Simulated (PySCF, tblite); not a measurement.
# C2H3Br: fragmentation of the cation

Wanted: fragmentation of the cation for C2H3Br (`C=CBr`).

Programs: tblite 0.8.0 and PySCF 2.14.0, with routines of our own; each step states its level. All values are computed. Atoms count from 0.

## 1. The starting structure

6 atoms, charge 0, multiplicity 1; geometry from: start built from the parent or by distance geometry.

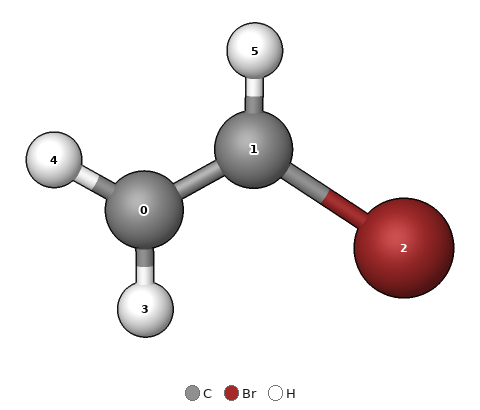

The starting geometry (carbon grey, bromine red, hydrogen white).

## 2. Optimising the geometry with GFN2-xTB

The job: settings as JSON, then the geometry in Å.

```
{"job": {"kind": "relax", "xc": "GFN2-xTB", "basis": "xTB"}, "charge": 0, "multiplicity": 1}
C     -0.707700    -0.142700     0.022100
C      0.512900     0.346200    -0.026200
Br     1.962400    -0.910500    -0.158500
H     -0.819600    -1.204900    -0.063700
H     -1.589800     0.518800     0.128300
H      0.648200     1.397100     0.054900
```

On the command line:

```sh
> OMP_NUM_THREADS=1 python redox_run.py task.json out
```

One launch serves the whole session: the jobs run in the order shown.

Standard output:

```text
step      E/eV     max force
  0    -267.93875    1.016
  1    -267.97826    0.750
  2    -268.01437    0.672
  3    -268.04474    0.758
  4    -268.06313    0.555
  5    -268.07037    0.320
  6    -268.07396    0.247
  7    -268.07798    0.166
  8    -268.07964    0.147
  9    -268.08050    0.086
 10    -268.08096    0.068
 11    -268.08144    0.091
 12    -268.08195    0.099
 13    -268.08241    0.071
 14    -268.08271    0.046
 15    -268.08283    0.026
 16    -268.08286    0.010
 17    -268.08286    0.004
```

Relaxation path:

| step | energy from step 0 (eV) | largest force (eV/Å) |
| --- | --- | --- |
| 0 | 0.0000 | 1.0161 |
| 1 | -0.0395 | 0.7499 |
| 2 | -0.0756 | 0.6723 |
| 3 | -0.1060 | 0.7583 |
| 4 | -0.1244 | 0.5552 |
| 5 | -0.1316 | 0.3202 |
| 6 | -0.1352 | 0.2472 |
| 7 | -0.1392 | 0.1662 |
| 8 | -0.1409 | 0.1473 |
| 9 | -0.1417 | 0.0859 |
| 10 | -0.1422 | 0.0683 |
| 11 | -0.1427 | 0.0914 |
| 12 | -0.1432 | 0.0993 |
| 13 | -0.1437 | 0.0707 |
| 14 | -0.1440 | 0.0457 |
| 15 | -0.1441 | 0.0257 |
| 16 | -0.1441 | 0.0104 |
| 17 | -0.1441 | 0.0042 |

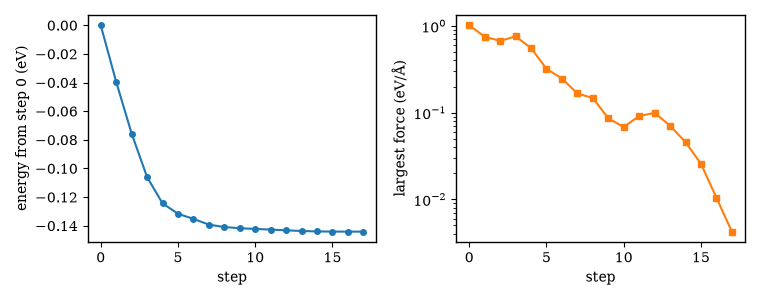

Energy and force, step by step.

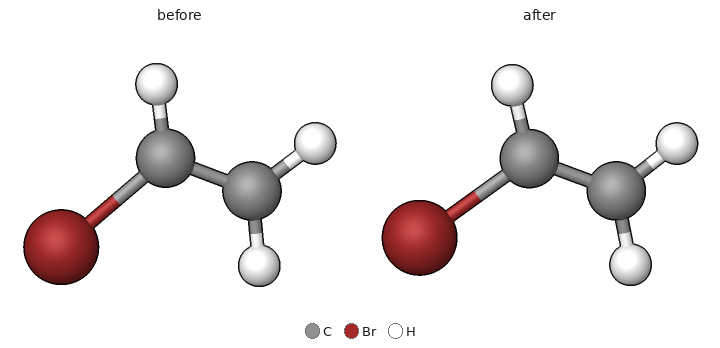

Before and after, at one scale.

Distances of close pairs at the start and the end, largest changes first:

| bond | before (Å) | after (Å) | change (Å) |
| --- | --- | --- | --- |
| C0–H4 | 1.108 | 1.077 | -0.031 |
| C1–Br2 | 1.923 | 1.895 | -0.028 |
| C1–H5 | 1.063 | 1.078 | +0.016 |
| C0–H3 | 1.072 | 1.077 | +0.005 |
| C0–C1 | 1.316 | 1.316 | +0.001 |

The end geometry stands in the next job.

## 3. Infrared spectrum with GFN2-xTB

The job: settings as JSON, then the geometry in Å.

```
{"job": {"kind": "ir", "xc": "GFN2-xTB", "basis": "xTB"}, "charge": 0, "multiplicity": 1}
C     -0.733359    -0.162370     0.018817
C      0.493412     0.314257    -0.010192
Br     2.022721    -0.793505    -0.168204
H     -0.943502    -1.216307    -0.045077
H     -1.576753     0.500699     0.109069
H      0.743727     1.361206     0.052437
```

Standard output:

```text
mode    cm-1     km/mol
  1     332.3      3.18
  2     570.0      0.39
  3     579.3      2.98
  4     866.1      6.31
  5     989.2     30.48
  6    1004.4      4.88
  7    1230.5     56.38
  8    1374.0      3.57
  9    1659.2     66.12
 10    3085.3      6.55
 11    3107.2      0.37
 12    3139.9     18.36
ZPE 107.290  H(298)-E 119.547  G(298)-E 37.235 kJ/mol  S 276.08 J/(mol K)
```

The strongest bands and the atoms that carry them (share of the mass-weighted mode):

| cm⁻¹ | km/mol | atoms |
| --- | --- | --- |
| 866 | 6.3 | H4 58 %, C0 18 %, H5 16 % |
| 989 | 30.5 | H3 50 %, H5 41 % |
| 1004 | 4.9 | H4 31 %, H3 24 %, H5 17 %, C0 16 % |
| 1230 | 56.4 | H5 78 % |
| 1374 | 3.6 | H3 48 %, H4 43 % |
| 1659 | 66.1 | C0 48 %, C1 44 % |
| 3085 | 6.5 | H5 90 % |
| 3140 | 18.4 | H3 57 %, H4 31 % |

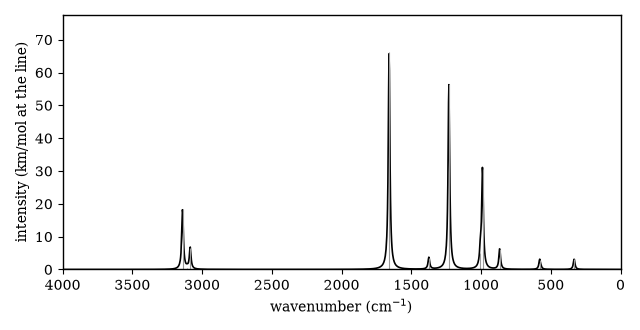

The infrared spectrum from these modes, unscaled. Lines are broadened to a width of 14 cm⁻¹ (Lorentzian).

## 4. Optimising the geometry at PBE0-D3(BJ)/def2-SVP

The job, as its differences from that of step 3:

```diff
@@ -1,2 +1,2 @@
-{"job": {"kind": "ir", "xc": "GFN2-xTB", "basis": "xTB"}, "charge": 0, "multiplicity": 1}
+{"job": {"xc": "PBE0", "basis": "def2-SVP", "d3": "d3bj", "grid": 1, "kind": "geom"}, "charge": 0, "multiplicity": 1}
 C     -0.733359    -0.162370     0.018817
```

Standard output:

```text
step   0  E = -2651.37994144  max force = 0.014065
step   1  E = -2651.38071329  max force = 0.002925
step   2  E = -2651.38072700  max force = 0.000283
optimisation converged
```

Run time: 5.3 s. Hardware: 1 thread of Arm Neoverse V1, shared host.

Along the way:

| step | energy from step 0 (eV) | largest force component (eV/Å) |
| --- | --- | --- |
| 0 | 0.0000 | 0.7233 |
| 1 | -0.0210 | 0.1504 |
| 2 | -0.0214 | 0.0146 |

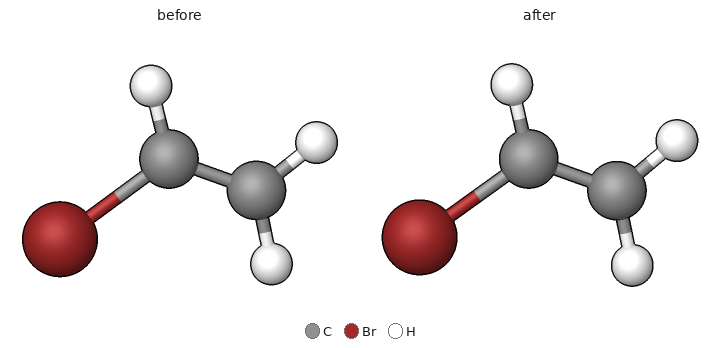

The geometry before (left) and after (right).

Distances of close pairs at the start and the end, largest changes first:

| bond | before (Å) | after (Å) | change (Å) |
| --- | --- | --- | --- |
| C0–H4 | 1.077 | 1.094 | +0.017 |
| C0–H3 | 1.077 | 1.093 | +0.016 |
| C1–Br2 | 1.895 | 1.880 | -0.015 |
| C1–H5 | 1.078 | 1.092 | +0.014 |
| C0–C1 | 1.316 | 1.328 | +0.012 |

The end geometry stands in the next job.

| at the end point | value |
| --- | --- |
| point group (found at 0.08 Å tolerance) | Cs |
| rotational constants (GHz, main isotopes) | 55.124, 4.152, 3.861 |
| dipole moment (D) | 1.34 |

## 5. Harmonic vibrations (C₂H₃Br): PBE0-D3(BJ)/def2-SVP

The job: settings as JSON, then the geometry in Å.

```
{"job": {"xc": "PBE0", "basis": "def2-SVP", "d3": "d3bj", "grid": 2, "kind": "hessian"}, "charge": 0, "multiplicity": 1}
C     -0.736676    -0.174612     0.022793
C      0.500752     0.307303    -0.010960
Br     2.032095    -0.768951    -0.186345
H     -0.950205    -1.243692    -0.048539
H     -1.578417     0.516135     0.125173
H      0.736953     1.371575     0.058211
```

Standard output:

```text
coarse grid: 25112 points
cycle   1  E = -2651.3670948689  dE = -8.805e-01  |g| = 2.285e-01  |ddm| = 2.500e+00
cycle   2  E = -2651.3588247053  dE =  8.270e-03  |g| = 2.878e-01  |ddm| = 4.443e-01
cycle   3  E = -2651.3796011992  dE = -2.078e-02  |g| = 6.300e-02  |ddm| = 2.914e-01
cycle   4  E = -2651.3806769250  dE = -1.076e-03  |g| = 1.358e-02  |ddm| = 7.126e-02
cycle   5  E = -2651.3807184814  dE = -4.156e-05  |g| = 5.041e-03  |ddm| = 1.764e-02
cycle   6  E = -2651.3807267120  dE = -8.231e-06  |g| = 1.354e-03  |ddm| = 8.201e-03
final grid: 51608 points
cycle   7  E = -2651.3807217602  dE =  9.375e-08  |g| = 1.443e-03  |ddm| = 2.851e-03
cycle   8  E = -2651.3807214162  dE =  3.440e-07  |g| = 1.827e-03  |ddm| = 3.257e-03
cycle   9  E = -2651.3807221229  dE = -7.067e-07  |g| = 2.741e-04  |ddm| = 1.902e-03
cycle  10  E = -2651.3807221409  dE = -1.801e-08  |g| = 4.327e-05  |ddm| = 2.539e-04
cycle  11  E = -2651.3807221414  dE = -5.166e-10  |g| = 2.816e-06  |ddm| = 4.168e-05
cycle  12  E = -2651.3807221414  dE =  9.095e-13  |g| = 9.978e-07  |ddm| = 3.979e-06
converged SCF energy = -2651.3807221414

mode    cm-1
  1     351.8
  2     605.1
  3     629.5
  4     929.8
  5     978.1
  6    1007.5
  7    1267.9
  8    1377.7
  9    1690.4
 10    3171.0
 11    3235.9
 12    3280.2
ZPE 110.804  H(298)-E 122.842  G(298)-E 40.875 kJ/mol  S 274.92 J/(mol K)
```

Run time: 38 s. Hardware: 1 thread of Arm Neoverse V1, shared host; peak memory 0.99 GiB.

Zero-point energy 110.80 kJ/mol (xTB gave 107.29).

## 6. Optimising the geometry with GFN2-xTB

This step treats C₂H₃Br+ (doublet), labelled `[CH2]C=[Br+]` (the label fixes atoms and charge, not where charge and spin sit).

The job: settings as JSON, then the geometry in Å.

```
{"job": {"kind": "relax", "xc": "GFN2-xTB", "basis": "xTB"}, "charge": 1, "multiplicity": 2}
C     -0.720400    -0.180700     0.017500
C      0.490000     0.316000    -0.034000
Br     2.049500    -0.776600    -0.183200
H     -0.952700    -1.229100    -0.069100
H     -1.581600     0.512300     0.136500
H      0.726000     1.369900     0.049400
```

Standard output:

```text
step      E/eV     max force
  0    -253.12864    2.411
  1    -253.17128    1.294
  2    -253.18845    0.247
  3    -253.19023    0.135
  4    -253.19141    0.115
  5    -253.19192    0.077
  6    -253.19223    0.046
  7    -253.19237    0.036
  8    -253.19244    0.038
  9    -253.19249    0.027
 10    -253.19253    0.017
 11    -253.19255    0.018
 12    -253.19257    0.015
 13    -253.19258    0.010
 14    -253.19259    0.008
 15    -253.15663    0.772
 16    -253.17015    0.401
 17    -253.17682    0.178
 18    -253.17822    0.142
 19    -253.18058    0.156
 20    -253.18170    0.153
 21    -253.18340    0.112
 22    -253.18453    0.130
 23    -253.18585    0.118
 24    -253.18706    0.140
 25    -253.18850    0.165
 26    -253.18990    0.140
 27    -253.19095    0.107
 28    -253.19141    0.057
 29    -253.19161    0.060
 30    -253.19182    0.060
 31    -253.19207    0.076
 32    -253.19226    0.057
 33    -253.19235    0.031
 34    -253.19242    0.033
 35    -253.19250    0.031
 36    -253.19257    0.031
 37    -253.19262    0.016
 38    -253.19264    0.010
 39    -253.19266    0.012
 40    -253.19268    0.013
 41    -253.19268    0.006
```

Step by step: (not every step is listed) (the energy doesn't fall at every step)

| step | energy from step 0 (eV) | largest force (eV/Å) |
| --- | --- | --- |
| 0 | 0.0000 | 2.4106 |
| 1 | -0.0426 | 1.2940 |
| 2 | -0.0598 | 0.2467 |
| 3 | -0.0616 | 0.1346 |
| 4 | -0.0628 | 0.1150 |
| 5 | -0.0633 | 0.0772 |
| 6 | -0.0636 | 0.0457 |
| 7 | -0.0637 | 0.0364 |
| 8 | -0.0638 | 0.0383 |
| 10 | -0.0639 | 0.0169 |
| 12 | -0.0639 | 0.0151 |
| 14 | -0.0640 | 0.0076 |
| 16 | -0.0415 | 0.4007 |
| 18 | -0.0496 | 0.1422 |
| 20 | -0.0531 | 0.1529 |
| 22 | -0.0559 | 0.1304 |
| 24 | -0.0584 | 0.1404 |
| 26 | -0.0613 | 0.1400 |
| 28 | -0.0628 | 0.0565 |
| 30 | -0.0632 | 0.0602 |
| 32 | -0.0636 | 0.0574 |
| 34 | -0.0638 | 0.0327 |
| 36 | -0.0639 | 0.0311 |
| 37 | -0.0640 | 0.0155 |
| 38 | -0.0640 | 0.0105 |
| 39 | -0.0640 | 0.0124 |
| 40 | -0.0640 | 0.0130 |
| 41 | -0.0640 | 0.0057 |

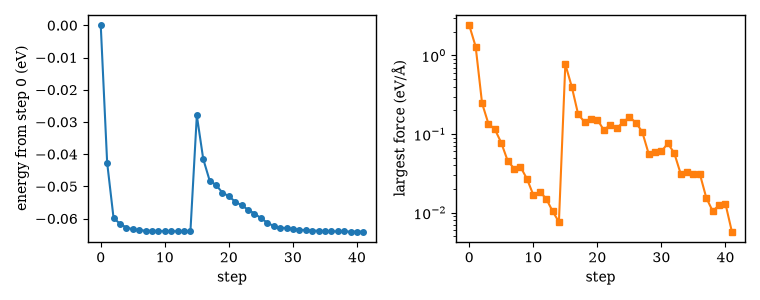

Energy and force, step by step.

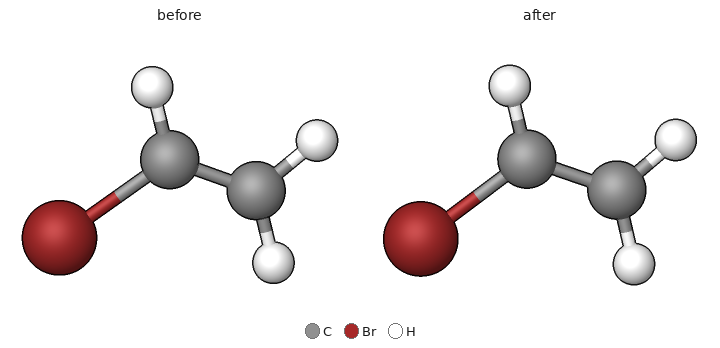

The geometry before (left) and after (right).

Close pairs (by a distance rule), those that changed most:

| bond | before (Å) | after (Å) | change (Å) |
| --- | --- | --- | --- |
| C0–C1 | 1.309 | 1.353 | +0.044 |
| C1–Br2 | 1.910 | 1.868 | -0.042 |
| C0–H4 | 1.112 | 1.085 | -0.026 |
| C0–H3 | 1.077 | 1.084 | +0.007 |
| C1–H5 | 1.083 | 1.088 | +0.005 |

The next job starts from the end point, and lists it.

## 7. Infrared spectrum with GFN2-xTB

The job: settings as JSON, then the geometry in Å.

```
{"job": {"kind": "ir", "xc": "GFN2-xTB", "basis": "xTB"}, "charge": 1, "multiplicity": 2}
C     -0.741320    -0.176671     0.017983
C      0.517252     0.318686    -0.027916
Br     2.020550    -0.761562    -0.279513
H     -0.970915    -1.221896    -0.156637
H     -1.576066     0.483084     0.231947
H      0.747415     1.376670     0.079799
```

Standard output:

```text
mode    cm-1     km/mol
  1     138.9     16.33
  2     322.0      0.51
  3     583.5      7.15
  4     713.5     24.93
  5     919.9     26.24
  6     961.9      6.38
  7    1183.2      0.91
  8    1284.0     82.96
  9    1425.6      8.29
 10    2982.1     47.92
 11    3024.3    111.06
 12    3060.8     46.40
ZPE 99.288  H(298)-E 113.043  G(298)-E 25.863 kJ/mol  S 292.40 J/(mol K)
```

Which atoms move in the most intense modes:

| cm⁻¹ | km/mol | atoms |
| --- | --- | --- |
| 139 | 16.3 | H4 49 %, H3 38 % |
| 714 | 24.9 | H5 66 %, C1 28 % |
| 920 | 26.2 | H4 38 %, H3 33 %, C0 25 % |
| 1284 | 83.0 | H3 45 %, H4 37 %, C1 17 % |
| 1426 | 8.3 | C0 50 %, C1 33 % |
| 2982 | 47.9 | H5 90 % |
| 3024 | 111.1 | H4 62 %, H3 32 % |
| 3061 | 46.4 | H3 60 %, H4 28 %, C0 10 % |

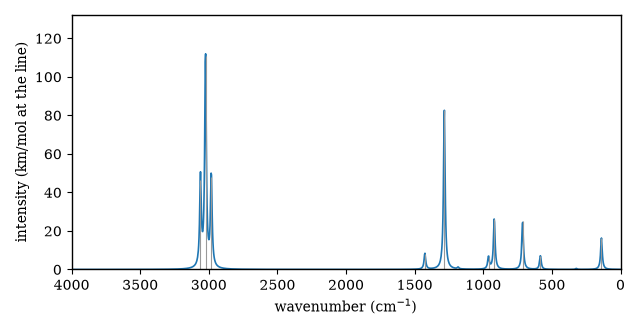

The infrared spectrum from these modes, unscaled. Lines are broadened to a width of 14 cm⁻¹ (Lorentzian).

## 8. Relaxing the molecule at PBE0-D3(BJ)/def2-SVP

This step treats C₂H₃Br+ (doublet), labelled `[CH2]C=[Br+]` (the label fixes atoms and charge, not where charge and spin sit).

The job, as its differences from that of step 7:

```diff
@@ -1,2 +1,2 @@
-{"job": {"kind": "ir", "xc": "GFN2-xTB", "basis": "xTB"}, "charge": 1, "multiplicity": 2}
+{"job": {"xc": "PBE0", "basis": "def2-SVP", "d3": "d3bj", "grid": 1, "kind": "geom"}, "charge": 1, "multiplicity": 2}
 C     -0.741320    -0.176671     0.017983
```

Standard output:

```text
step   0  E = -2651.02678641  max force = 0.044835
step   1  E = -2651.02849425  max force = 0.021865
step   2  E = -2651.02961568  max force = 0.009998
step   3  E = -2651.02996284  max force = 0.003659
step   4  E = -2651.03006239  max force = 0.000785
step   5  E = -2651.03007892  max force = 0.000576
step   6  E = -2651.03008556  max force = 0.000269
optimisation converged
```

It took 20 s on 1 thread of Arm Neoverse V1, shared host.

Along the way:

| step | energy from step 0 (eV) | largest force component (eV/Å) |
| --- | --- | --- |
| 0 | 0.0000 | 2.3055 |
| 1 | -0.0465 | 1.1243 |
| 2 | -0.0770 | 0.5141 |
| 3 | -0.0864 | 0.1882 |
| 4 | -0.0891 | 0.0404 |
| 5 | -0.0896 | 0.0296 |
| 6 | -0.0898 | 0.0138 |

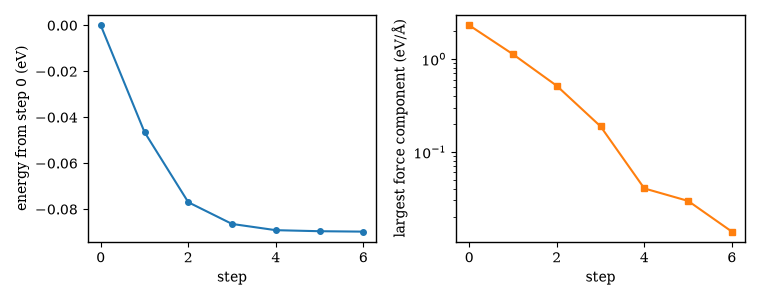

Energy and force, step by step.

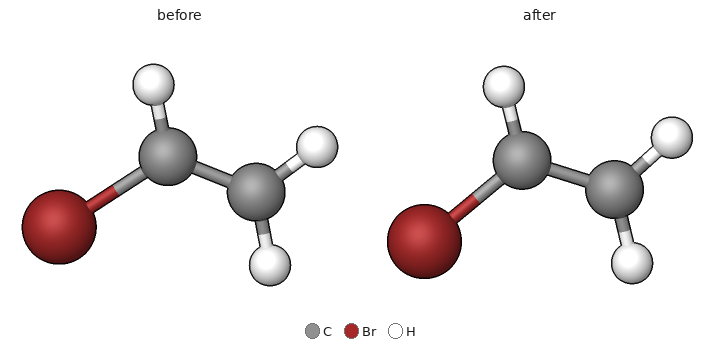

The geometry before (left) and after (right).

Distances of close pairs at the start and the end, largest changes first:

| bond | before (Å) | after (Å) | change (Å) |
| --- | --- | --- | --- |
| C1–Br2 | 1.868 | 1.799 | -0.070 |
| C0–C1 | 1.353 | 1.387 | +0.034 |
| C0–H3 | 1.084 | 1.096 | +0.012 |
| C0–H4 | 1.085 | 1.097 | +0.012 |
| C1–H5 | 1.088 | 1.097 | +0.009 |

The next job starts from the end point, and lists it.

| at the end point | value |
| --- | --- |
| point group (found at 0.08 Å tolerance) | Cs |
| rotational constants (GHz, main isotopes) | 51.820, 4.370, 4.030 |
| ⟨S²⟩ | 0.759 |

## 9. Harmonic vibrations (C₂H₃Br+ (doublet), [CH2]C=[Br+]): PBE0-D3(BJ)/def2-SVP

The job: settings as JSON, then the geometry in Å.

```
{"job": {"xc": "PBE0", "basis": "def2-SVP", "d3": "d3bj", "grid": 2, "kind": "hessian"}, "charge": 1, "multiplicity": 2}
C     -0.744684    -0.154541     0.093609
C      0.558605     0.292117    -0.065971
Br     1.873960    -0.805342    -0.614051
H     -1.029888    -1.194324    -0.103418
H     -1.515660     0.550910     0.426810
H      0.853003     1.330482     0.130849
```

Standard output:

```text
coarse grid: 25112 points
cycle   1  E = -2651.0065946515  dE = -5.119e-01  |g| = 1.962e-01  |ddm| = 1.794e+00
cycle   2  E = -2650.9949748408  dE =  1.162e-02  |g| = 2.544e-01  |ddm| = 4.846e-01
cycle   3  E = -2651.0277170969  dE = -3.274e-02  |g| = 6.997e-02  |ddm| = 2.767e-01
cycle   4  E = -2651.0299282237  dE = -2.211e-03  |g| = 1.617e-02  |ddm| = 8.829e-02
cycle   5  E = -2651.0300538321  dE = -1.256e-04  |g| = 5.064e-03  |ddm| = 1.978e-02
cycle   6  E = -2651.0300741423  dE = -2.031e-05  |g| = 3.171e-03  |ddm| = 8.208e-03
cycle   7  E = -2651.0300837691  dE = -9.627e-06  |g| = 7.555e-04  |ddm| = 5.345e-03
final grid: 51608 points
cycle   8  E = -2651.0300918283  dE = -1.158e-06  |g| = 6.696e-04  |ddm| = 2.071e-03
cycle   9  E = -2651.0300917982  dE =  3.004e-08  |g| = 9.845e-04  |ddm| = 2.004e-03
cycle  10  E = -2651.0300923649  dE = -5.667e-07  |g| = 2.092e-04  |ddm| = 1.182e-03
cycle  11  E = -2651.0300924479  dE = -8.300e-08  |g| = 1.161e-04  |ddm| = 5.892e-04
cycle  12  E = -2651.0300924611  dE = -1.315e-08  |g| = 3.751e-05  |ddm| = 2.913e-04
cycle  13  E = -2651.0300924619  dE = -7.662e-10  |g| = 9.922e-06  |ddm| = 4.071e-05
cycle  14  E = -2651.0300924619  dE = -5.139e-11  |g| = 2.081e-06  |ddm| = 1.419e-05
converged SCF energy = -2651.0300924619

mode    cm-1
  1     354.4
  2     395.9
  3     722.2
  4     846.4
  5    1011.2
  6    1030.1
  7    1277.1
  8    1353.1
  9    1504.7
 10    3158.3
 11    3215.4
 12    3285.7
ZPE 108.588  H(298)-E 120.957  G(298)-E 36.761 kJ/mol  S 282.39 J/(mol K)
```

Run time: 74 s. Hardware: 1 thread of Arm Neoverse V1, shared host; peak memory 1.1 GiB.

Zero-point energy 108.59 kJ/mol (xTB gave 99.29).

## 10. Single point (C2H3Br): wB97X-D3(BJ)/def2-TZVP

Geometry: PBE0-D3(BJ)/def2-SVP.

The job: settings as JSON, then the geometry in Å.

```
{"job": {"kind": "sp", "xc": "wB97X", "basis": "def2-TZVP", "d3": "d3bj", "grid": 2}, "charge": 0, "multiplicity": 1}
C     -0.736676    -0.174612     0.022793
C      0.500752     0.307303    -0.010960
Br     2.032095    -0.768951    -0.186345
H     -0.950205    -1.243692    -0.048539
H     -1.578417     0.516135     0.125173
H      0.736953     1.371575     0.058211
```

Standard output:

```text
coarse grid: 25112 points
cycle   1  E = -2652.1003378617  dE = -7.975e-01  |g| = 3.535e-01  |ddm| = 1.865e+00
cycle   2  E = -2652.1113740398  dE = -1.104e-02  |g| = 2.738e-01  |ddm| = 3.847e-01
cycle   3  E = -2652.1251612233  dE = -1.379e-02  |g| = 5.165e-02  |ddm| = 1.688e-01
cycle   4  E = -2652.1258458403  dE = -6.846e-04  |g| = 1.767e-02  |ddm| = 4.264e-02
cycle   5  E = -2652.1259349235  dE = -8.908e-05  |g| = 3.532e-03  |ddm| = 2.048e-02
cycle   6  E = -2652.1259414728  dE = -6.549e-06  |g| = 1.161e-03  |ddm| = 6.777e-03
final grid: 51608 points
cycle   7  E = -2652.1259321702  dE = -6.607e-07  |g| = 7.037e-04  |ddm| = 2.417e-03
cycle   8  E = -2652.1259322891  dE = -1.190e-07  |g| = 5.966e-04  |ddm| = 9.543e-04
cycle   9  E = -2652.1259323440  dE = -5.486e-08  |g| = 9.897e-05  |ddm| = 3.445e-04
cycle  10  E = -2652.1259323541  dE = -1.012e-08  |g| = 8.113e-05  |ddm| = 2.658e-04
cycle  11  E = -2652.1259323563  dE = -2.245e-09  |g| = 5.725e-06  |ddm| = 1.163e-04
converged SCF energy = -2652.1259323563
```

Wall time 3.5 s (1 thread of Arm Neoverse V1, shared host).

(Continued in part 2 of 4.)
